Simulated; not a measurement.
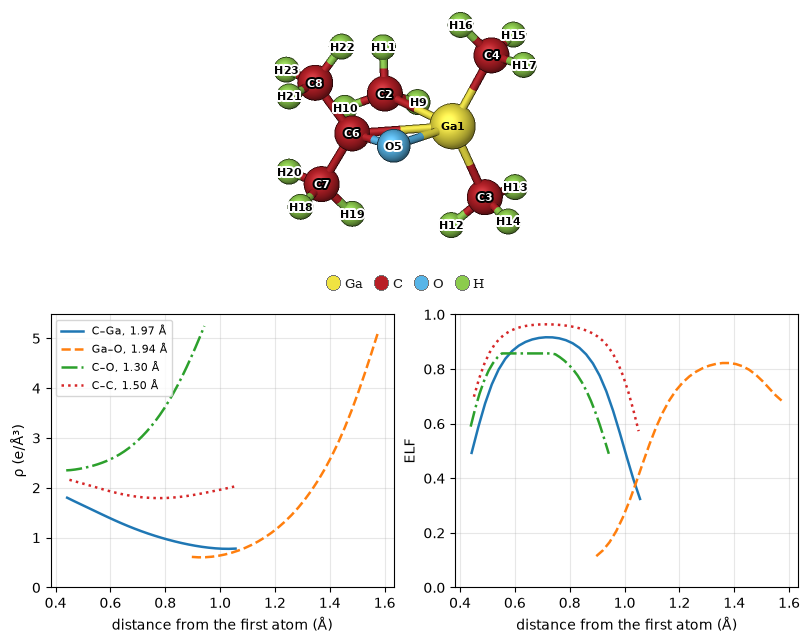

Figure. C$_{6}$H$_{15}$GaO. Total electron density and ELF along straight lines between neighbouring atoms. The curves leave out the atomic cores. The structure is drawn too.

A transition-state structure; geometry: PBE0-D4/def2-TZVP.

Computed with RKS PBE0-D4/def2-TZVPP.

```yaml
atoms:
  - { symbol: Ga, position_ang: [-1.2493, -0.1115, -0.0130] }
  - { symbol: C, position_ang: [0.5817, -1.1594, -0.6285] }
  - { symbol: C, position_ang: [-2.0698, 0.7180, -1.5974] }
  - { symbol: C, position_ang: [-2.0247, -1.3378, 1.3128] }
  - { symbol: O, position_ang: [-0.1552, 1.1959, 0.9110] }
  - { symbol: C, position_ang: [0.9462, 0.6976, 0.4327] }
  - { symbol: C, position_ang: [1.5919, 1.4846, -0.6766] }
  - { symbol: C, position_ang: [1.8777, 0.0704, 1.4300] }
  - { symbol: H, position_ang: [-0.0712, -1.5387, -1.4302] }
  - { symbol: H, position_ang: [1.5232, -0.9511, -1.1302] }
  - { symbol: H, position_ang: [0.7286, -1.9554, 0.1013] }
  - { symbol: H, position_ang: [-1.3229, 1.1836, -2.2434] }
  - { symbol: H, position_ang: [-2.6115, -0.0261, -2.1873] }
  - { symbol: H, position_ang: [-2.7811, 1.4904, -1.2955] }
  - { symbol: H, position_ang: [-2.3417, -2.2713, 0.8412] }
  - { symbol: H, position_ang: [-1.2971, -1.5744, 2.0914] }
  - { symbol: H, position_ang: [-2.8979, -0.8868, 1.7899] }
  - { symbol: H, position_ang: [1.8879, 2.4454, -0.2409] }
  - { symbol: H, position_ang: [0.8794, 1.6907, -1.4745] }
  - { symbol: H, position_ang: [2.4782, 0.9990, -1.0847] }
  - { symbol: H, position_ang: [2.3069, 0.8934, 2.0137] }
  - { symbol: H, position_ang: [1.3290, -0.5737, 2.1161] }
  - { symbol: H, position_ang: [2.6918, -0.4830, 0.9624] }
```

Compare the contacts.

Answer. C–Ga (1.97 Å): ρ at the midpoint is about 0.79 e/Å³; the ELF peaks at about 0.90 in the valence shell of C, 0.7 Å from its nucleus, and is about 0.55 at the midpoint.
Ga–O (1.94 Å): ρ at the midpoint is about 0.62 e/Å³; the ELF peaks at about 0.80 in the valence shell of O, 0.6 Å from its nucleus, and is about 0.20 at the midpoint.
C–O (1.30 Å): ρ is about 2.7 e/Å³ halfway; the ELF peaks at about 0.85 between the atoms; a short, strongly polar bond.
C–C (1.50 Å): ρ at the midpoint is about 1.8 e/Å³; the ELF peaks at about 0.95 between the atoms: a covalent bond.

The PBE0-D4/def2-TZVPP run behind this (23 atoms in its input) needed 3.9 s on one NVIDIA H100 GPU, with 4 threads of AMD EPYC 7R13. The command was `dft run in.yaml --threads 4 --pin off --events-out ev --progress --plain --max-ram 46080MiB --backend cuda --devices 0, --max-vram 37GiB`. The host and GPU were shared, so the time is rough. The program was a development build.
